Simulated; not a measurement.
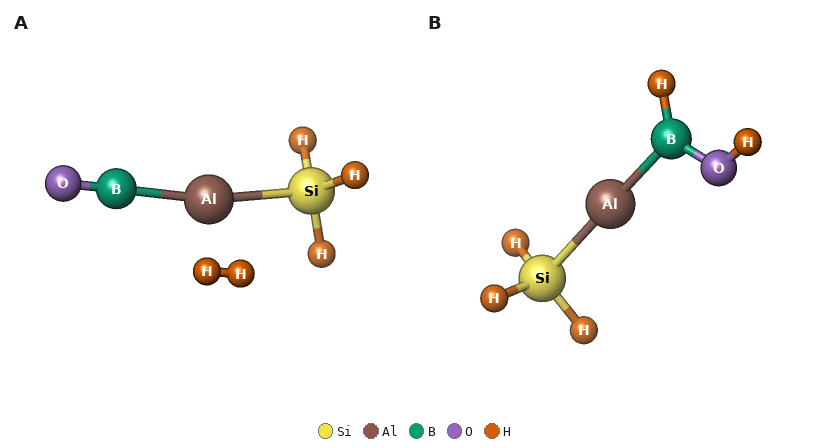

2 stationary structures of one formula. State: charge +1, singlet. Geometries: PBE0-D4/def2-TZVP. Electronic energies: r2SCAN-D4/def2-TZVPP, without zero-point energy. No frequency run is at hand to confirm each as a minimum. Each is one conformer, not always the lowest.

Question: Which structure is the most stable?

Answer: B is lowest; A lies 0.888 eV above it.

Give E(B) − E(A) in eV at these levels too: ωB97M-V/def2-TZVPP; PBE0-D4/def2-TZVP; r2SCAN-D4/def2-TZVPP; B3LYP-D4/def2-TZVPP; RHF-CCSD(T) (frozen core)/def2-TZVPP; PBE-D4/def2-TZVPP; PBE0-D4/def2-TZVPP.

```tsv
level	E(B) − E(A) (eV)
ωB97M-V/def2-TZVPP	−0.949
PBE0-D4/def2-TZVP	−1.029
r2SCAN-D4/def2-TZVPP	−0.888
B3LYP-D4/def2-TZVPP	−0.913
RHF-CCSD(T) (frozen core)/def2-TZVPP	−0.861
PBE-D4/def2-TZVPP	−0.870
PBE0-D4/def2-TZVPP	−1.057
```

Run times: 14 timed runs behind this (inputs of 9 atoms) needed 2.1 to 84 s of wall time each (median 4.9 s), on 2 threads of Arm Neoverse V2. The hosts were shared, so the times are rough. The program was a development build.
